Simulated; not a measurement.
# CH3ClSi: interaction energy of a dimer with the counterpoise correction from a Python script

The task is the interaction energy of a dimer with the counterpoise correction, for CH3ClSi. SMILES: C[Si]Cl.

Computed with an electronic-structure code through its Python package. Level of theory: PBE+D4/cc-pVDZ.

## Step 1: The system

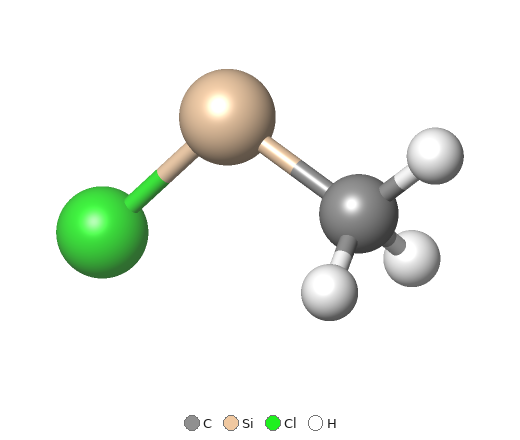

The structure that the script starts from, seen from a chosen angle (carbon grey, silicon light orange, chlorine green, hydrogen white).

The script holds or builds the structure itself.

## Step 2: The script

dimer_ch3clsi.py reads:

```python
'''Interaction energy of two CH3ClSi molecules, with the counterpoise correction.'''

import dft as az

FIRST = [
    ('C', (-0.4053, 0.3527, -0.1702)),
    ('Si', (0.2712, -0.6247, 1.1695)),
    ('Cl', (1.8945, -1.6006, 0.4397)),
    ('H', (0.3348, 1.1508, -0.5547)),
    ('H', (-1.3385, 0.9296, 0.1479)),
    ('H', (-0.7566, -0.2076, -1.0322)),
]
SECOND = [
    ('C', (3.7703, -6.8913, 1.9882)),
    ('Si', (3.2815, -5.2627, 2.551)),
    ('Cl', (2.4629, -4.2999, 0.9627)),
    ('H', (2.8747, -7.5223, 1.6246)),
    ('H', (4.2584, -7.5042, 2.8194)),
    ('H', (4.5233, -6.9135, 1.2053)),
]

def energy(atoms, ghosts=()):
    molecule = az.Crystal.molecule()
    for symbol, xyz in atoms:
        molecule = molecule.atom(symbol, xyz)
    calc = (
        molecule.calculation()
        .basis(gaussian='cc-pVDZ')
        .functional('PBE', dispersion='d4')
    )
    deck = calc.input()
    if ghosts:
        deck = deck.set(az.key.basis.gaussian.ghost_atoms, [{'symbol': s, 'position_ang': list(xyz)} for s, xyz in ghosts])
    return az.Session.from_dict(deck).plan().execute().report['free_energy_ev']

# monomers in their own basis and in the basis of the dimer
both = energy(FIRST + SECOND)
alone = energy(FIRST) + energy(SECOND)
ghosted = energy(FIRST, SECOND) + energy(SECOND, FIRST)
print(f'dimer {both:.6f} eV')
print(f'interaction, uncorrected   {96.485332 * (both - alone):8.3f} kJ/mol')
print(f'interaction, counterpoise  {96.485332 * (both - ghosted):8.3f} kJ/mol')
print(f'basis-set superposition    {96.485332 * (alone - ghosted):8.3f} kJ/mol')
```

## Step 3: The input behind the calls

The package turns the script's settings into the engine's input (first run):

```yaml
crystal:
  periodic: [false, false, false]
  atoms:
    - { symbol: C, position_ang: [-0.4053, 0.3527, -0.1702] }
    - { symbol: Si, position_ang: [0.2712, -0.6247, 1.1695] }
    - { symbol: Cl, position_ang: [1.8945, -1.6006, 0.4397] }
    - { symbol: H, position_ang: [0.3348, 1.1508, -0.5547] }
    - { symbol: H, position_ang: [-1.3385, 0.9296, 0.1479] }
    - { symbol: H, position_ang: [-0.7566, -0.2076, -1.0322] }
    - { symbol: C, position_ang: [3.7703, -6.8913, 1.9882] }
    - { symbol: Si, position_ang: [3.2815, -5.2627, 2.551] }
    - { symbol: Cl, position_ang: [2.4629, -4.2999, 0.9627] }
    - { symbol: H, position_ang: [2.8747, -7.5223, 1.6246] }
    - { symbol: H, position_ang: [4.2584, -7.5042, 2.8194] }
    - { symbol: H, position_ang: [4.5233, -6.9135, 1.2053] }
basis:
  gaussian:
    orbitals: cc-pVDZ
hamiltonian:
  xc: pbe
  dispersion: d4
```

## Step 4: Running it

The run is started by

```console
> python dimer_ch3clsi.py
```

The program printed:

```text
dimer -42950.681040 eV
interaction, uncorrected     26.096 kJ/mol
interaction, counterpoise    28.607 kJ/mol
basis-set superposition       2.511 kJ/mol
```

Run time: 12 s. Hardware: 1 thread of Arm Neoverse V2, shared host; peak memory 0.25 GiB.

## Step 5: What changed from run to run

The engine's inputs for some of the other runs:

Run 2, against run 1:

```diff
@@ -10,6 +9,0 @@
-    - { symbol: C, position_ang: [3.7703, -6.8913, 1.9882] }
-    - { symbol: Si, position_ang: [3.2815, -5.2627, 2.551] }
-    - { symbol: Cl, position_ang: [2.4629, -4.2999, 0.9627] }
-    - { symbol: H, position_ang: [2.8747, -7.5223, 1.6246] }
-    - { symbol: H, position_ang: [4.2584, -7.5042, 2.8194] }
-    - { symbol: H, position_ang: [4.5233, -6.9135, 1.2053] }
```

Run 4, against run 1:

```diff
@@ -10,6 +9,0 @@
-    - { symbol: C, position_ang: [3.7703, -6.8913, 1.9882] }
-    - { symbol: Si, position_ang: [3.2815, -5.2627, 2.551] }
-    - { symbol: Cl, position_ang: [2.4629, -4.2999, 0.9627] }
-    - { symbol: H, position_ang: [2.8747, -7.5223, 1.6246] }
-    - { symbol: H, position_ang: [4.2584, -7.5042, 2.8194] }
-    - { symbol: H, position_ang: [4.5233, -6.9135, 1.2053] }
@@ -18,0 +13,7 @@
+    ghost_atoms:
+      - { symbol: C, position_ang: [3.7703, -6.8913, 1.9882] }
+      - { symbol: Si, position_ang: [3.2815, -5.2627, 2.551] }
+      - { symbol: Cl, position_ang: [2.4629, -4.2999, 0.9627] }
+      - { symbol: H, position_ang: [2.8747, -7.5223, 1.6246] }
+      - { symbol: H, position_ang: [4.2584, -7.5042, 2.8194] }
+      - { symbol: H, position_ang: [4.5233, -6.9135, 1.2053] }
```

Run 5, against run 1:

```diff
@@ -4,6 +3,0 @@
-    - { symbol: C, position_ang: [-0.4053, 0.3527, -0.1702] }
-    - { symbol: Si, position_ang: [0.2712, -0.6247, 1.1695] }
-    - { symbol: Cl, position_ang: [1.8945, -1.6006, 0.4397] }
-    - { symbol: H, position_ang: [0.3348, 1.1508, -0.5547] }
-    - { symbol: H, position_ang: [-1.3385, 0.9296, 0.1479] }
-    - { symbol: H, position_ang: [-0.7566, -0.2076, -1.0322] }
@@ -18,0 +13,7 @@
+    ghost_atoms:
+      - { symbol: C, position_ang: [-0.4053, 0.3527, -0.1702] }
+      - { symbol: Si, position_ang: [0.2712, -0.6247, 1.1695] }
+      - { symbol: Cl, position_ang: [1.8945, -1.6006, 0.4397] }
+      - { symbol: H, position_ang: [0.3348, 1.1508, -0.5547] }
+      - { symbol: H, position_ang: [-1.3385, 0.9296, 0.1479] }
+      - { symbol: H, position_ang: [-0.7566, -0.2076, -1.0322] }
```

## Step 6: The runs side by side

From the records of these 5 runs:

```csv
run,system,ghost atoms,energy (eV),SCF cycles,CPU time (s)
1,C2H6Cl2Si2,not set,-42950.6810,18,4.2
2,CH3ClSi,not set,-21475.4757,16,1
3,CH3ClSi,not set,-21475.4758,16,1
4,CH3ClSi,a list of 6,-21475.4884,17,2.9
5,CH3ClSi,a list of 6,-21475.4891,17,2.6
```

Totals carry meaning only in balanced differences at one level of theory.

## Step 7: Results

```
                        quantity          value
 interaction energy, uncorrected  26.096 kJ/mol
interaction energy, counterpoise  28.607 kJ/mol
                   runs compared              5
```

What this shows: The pair is unbound at this geometry and level. Uncorrected it is 26.096 kJ/mol, with the counterpoise correction 28.607 kJ/mol; the difference, 2.51 kJ/mol, is the superposition error. The pose is repulsive. The dimer is a generated trial pose of unrelaxed monomers, not a minimum, so the figure is no binding energy, and the basis set is small.
